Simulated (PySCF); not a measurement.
# CH6NOSi (SMILES CN([O])[SiH3]) (doublet): what the fields show

```xyz
10

C    -1.4241   -0.1148    0.0493
N    -0.1366    0.4817   -0.1776
O    -0.1102    1.6656   -0.6766
Si    1.4654   -0.1903    0.0736
H    -2.0638    0.5861    0.5895
H    -1.2976   -1.0298    0.6211
H    -1.9068   -0.3390   -0.9057
H     2.1619    0.7148    0.9816
H     1.2040   -1.5085    0.6532
H     2.1166   -0.2612   -1.2308
```

Geometry: GFN2-xTB.

Level of theory: UKS B3LYP, pcH-1 on C H N O Si, non-relativistic, mean-field spin-orbit, GIAO in PySCF 2.14.0, density-fitted response routines.

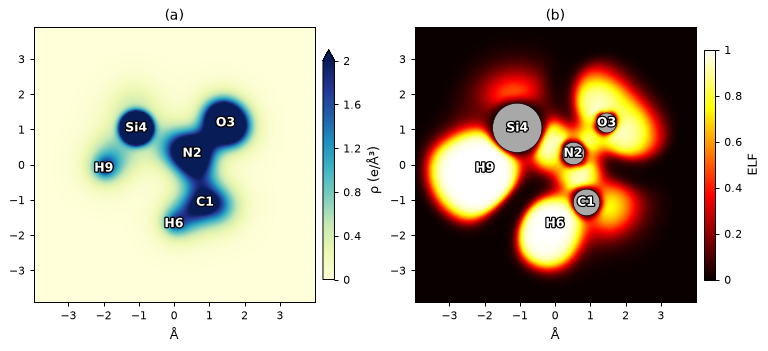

Figure 1. (a) electron density; (b) ELF on the plane of atoms C1, N2 and O3. Grey discs cover the atomic cores in the ELF map.

Q: Describe what can be read from this map.

A:
- Atoms in the plane: C, N, O, Si and H.
- N–O (1.29 Å): the density is about 2.9 e/Å³ at the midpoint; the ELF peaks at about 0.85 between the atoms, as expected for a covalent bond.
- C–N (1.44 Å): ρ at the midpoint is about 2 e/Å³; the ELF peaks at about 0.95 between the atoms, as expected for a covalent bond.
- Si–N (1.76 Å): ρ at the midpoint is about 1.1 e/Å³; the ELF peaks at about 0.95 between the atoms: a polar covalent bond.
- C–H (1.09 Å): ρ is about 2 e/Å³ halfway; the ELF climbs to about 1 towards the hydrogen, as it does in any bond to H: an ordinary covalent bond to hydrogen.
- Si–H (1.46 Å): the density is about 0.82 e/Å³ at the midpoint; the ELF climbs to about 1 towards the hydrogen.
- The ELF also peaks beside O3, away from the bonds: non-bonding electrons, paired or unpaired.

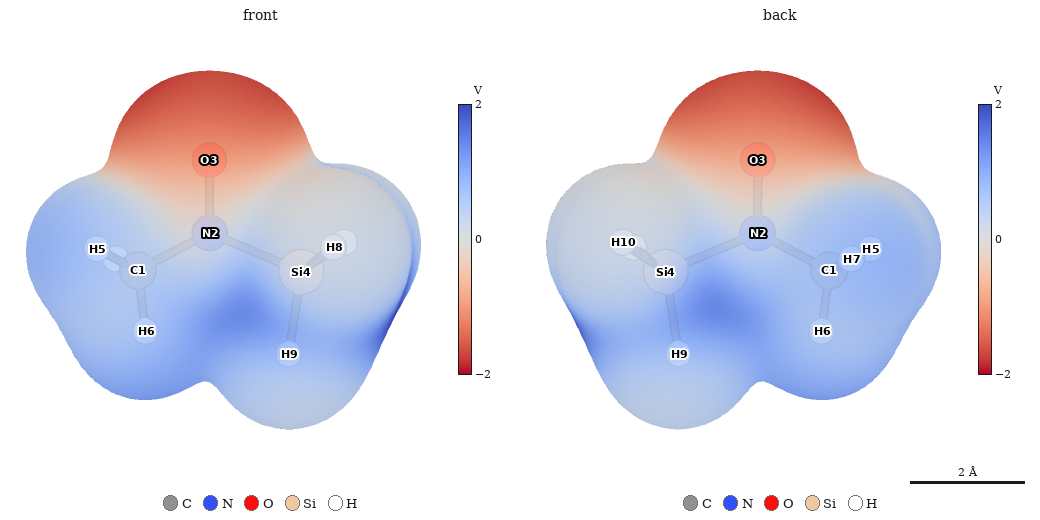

Figure 2. The molecular electrostatic potential painted on the density surface at 0.002 e/bohr³, seen from the front and from behind; red is negative and blue positive.

Q: Where is the surface potential most negative and most positive?

A: The most negative region (about −1.7 V) lies over O3, the most positive (about +1.9 V) over Si4. O3 is a likely acceptor of a hydrogen bond.

The PySCF run behind this (10 atoms in its input) took 19 s of wall time on one thread of Arm Neoverse V1, with a peak memory of 0.55 GiB. The host was shared, so the time is rough.
